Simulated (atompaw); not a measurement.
Pseudopotential generation for Cf

System: californium (Cf, Z = 98), core [Xe] 4f14 5d10, reference valence 5f10 6s2 6p6 6d0 7s1.5 7p0 (an ion of charge +0.5), valence charge 20.
Method: PAW (atompaw) potential, PBE, scalar-relativistic, made with atompaw 4.2.0.5.

### Input
```
Cf 98
GGA-PBE scalarrelativistic loggrid 2001 logderivrange -6 5 276
7 7 6 5 0 0
7 0 1.5
7 1 0
6 2 0
5 3 10
0 0 0
c
c
c
c
c
v
v
c
c
c
c
v
v
c
c
c
v
c
v
3
2.28 2.16 1.82 1.24
n
n
y
1.55
n
y
0.25
n
modrrkj vanderbiltortho sinc
4 -0.5 ultrasoft
1.40
2.28
2.28
2.28
2.28
2.28
1.06
1.06
```

The lines that ask for output files, and the closing END, are left off the end of the input.

Command:
```bash
atompaw < Cf.input > Cf.log
```

### Output
```
 Completed calculations for Cf (AE)

 Exchange-correlation type: GGA, Perdew-Burke-Ernzerhof

 Radial integration grid is logarithmic
 r0 =   7.1089769E-05 h =   6.9667973E-03   n =      2001 rmax =   8.0000000E+01

 Scalar relativistic calculation

 AEatom converged in  35 iterations
   nz     =  98.00
   delta  =       2.477333789033E-14

 All Electron Orbital energies:
  n  l      occupancy      energy
  1  0      2.0000000E+00 -9.9840145E+03
  2  0      2.0000000E+00 -1.9134826E+03
  3  0      2.0000000E+00 -4.9283983E+02
  4  0      2.0000000E+00 -1.3022451E+02
  5  0      2.0000000E+00 -2.9813245E+01
  6  0      2.0000000E+00 -4.3719294E+00
  7  0      1.5000000E+00 -4.8269291E-01
  2  1      6.0000000E+00 -1.5485509E+03
  3  1      6.0000000E+00 -3.9314376E+02
  4  1      6.0000000E+00 -9.7788349E+01
  5  1      6.0000000E+00 -1.9502679E+01
  6  1      6.0000000E+00 -2.0083945E+00
  7  1      0.0000000E+00 -2.1193309E-01
  3  2      1.0000000E+01 -3.1568561E+02
  4  2      1.0000000E+01 -6.8295891E+01
  5  2      1.0000000E+01 -9.5249575E+00
  6  2      0.0000000E+00 -2.5340718E-01
  4  3      1.4000000E+01 -3.8091031E+01
  5  3      1.0000000E+01 -5.3139198E-01

 Total energy
   Total                    :   -65891.31955134247255

 ---
 Completed calculations for Cf (SC)

 Exchange-correlation type: GGA, Perdew-Burke-Ernzerhof

 Radial integration grid is logarithmic
 r0 =   7.1089769E-05 h =   6.9667973E-03   n =      2001 rmax =   8.0000000E+01

 Scalar relativistic calculation

 SCatom converged in   4 iterations
   nz     =  98.00
   delta  =       6.693705415574E-15

 Valence Electron Orbital energies:
  n  l      occupancy      energy
   6  0      2.0000000E+00 -4.3719294E+00
   7  0      1.5000000E+00 -4.8269292E-01
   6  1      6.0000000E+00 -2.0083945E+00
   7  1      0.0000000E+00 -2.1193308E-01
   6  2      0.0000000E+00 -2.5340718E-01
   5  3      1.0000000E+01 -5.3139198E-01

 Total energy
   Total                    :   -65891.31955134400050
   Valence                  :    -1274.36632500655401

 PAW parameters:
       lmax =            3
         rc =    2.2908658688222099
        irc =         1491
   rc_shape =    2.1666749200661770
    rc_vloc =    1.8203294875367084
    rc_core =    1.2408857428455160
   Vloc: Non norm-conserving form with l= 4;e=  -5.0000E-01
   Projector type: modified RKKJ projectors + Vanderbilt ortho.
   Sinc^2 compensation charge shape zeroed at   2.1667E+00

 Number of basis functions     8
 No.   n  nodes  l      Energy         Cp coeff         Occ
  1    6    5    0   -0.4371929E+01 -0.3798842E+01  0.2000000E+01
  2    7    6    0   -0.4826929E+00 -0.2140300E+02  0.1500000E+01
  3    6    4    1   -0.2008395E+01 -0.2566093E+03  0.6000000E+01
  4    7    5    1   -0.2119331E+00 -0.3295136E+04  0.0000000E+00
  5    6    3    2   -0.2534072E+00 -0.1628899E+01  0.0000000E+00
  6  999    4    2    0.1550000E+01  0.2286648E-01  0.0000000E+00
  7    5    1    3   -0.5313920E+00  0.2120657E+00  0.1000000E+02
  8  999    2    3    0.2500000E+00  0.1589216E-01  0.0000000E+00

 Eigenvalues of overlap operator (in the basis of projectors):
    1       -3.73351832E-03
    2        5.04632123E-03
    3        7.04022546E-01
    4        1.32245142E+00
    5        4.51081446E+00
    6        5.33353500E+00
    7        2.25626573E+01
    8        2.12436458E+06

The overlap operator has at least one negative eigenvalue!
It might be not positive definite...
Program is stopping.
This probably means that your projectors are too similar
or that your PAW basis is incomplete.
Advice: try to change your input parameters (f.i. : reference energies).
```

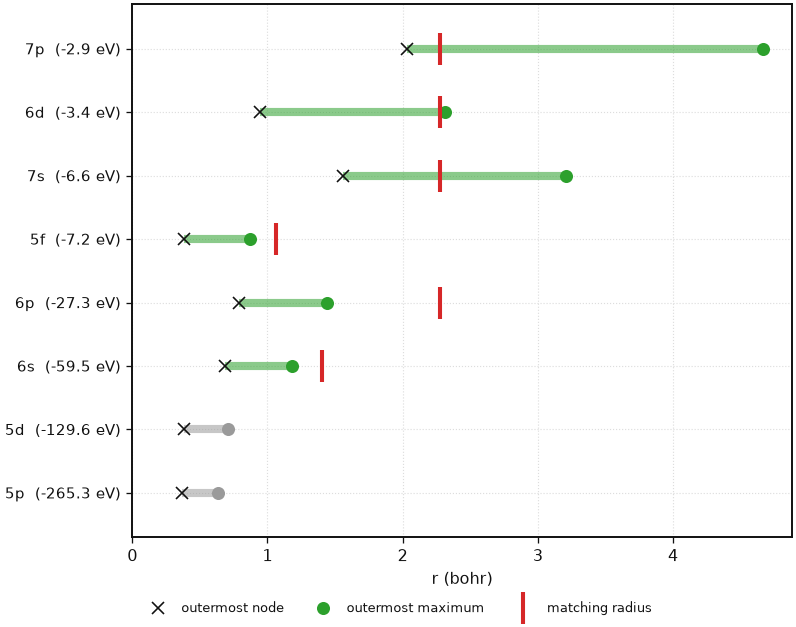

Figure 1. Outer shells of the all-electron reference atom: each bar runs from the outermost node (or the nucleus) to the outermost maximum of u(r); the tick is the radius chosen for the pseudo-wave. Shells without a tick have no pseudo-wave of their own. Levels, nodes and maxima are from ld1.x, scalar-relativistic.

- Radii against the shells: 6s: 1.40 bohr, outside the maximum; 6p: 2.28 bohr, outside the maximum; 5f: 1.06 bohr, outside the maximum; 7s: 2.28 bohr, between node and maximum; 6d: 2.28 bohr, between node and maximum; 7p: 2.28 bohr, between node and maximum.

### What the run reported

```tsv
quantity	value
outcome	ended with an error
hardware	1 CPU thread, shared host
wall time	14 s
```

### Diagnosis

The generator stopped with the message “atompaw: The overlap operator has at least one negative eigenvalue!”. In words: the overlap operator built from these waves and projectors is not positive definite.
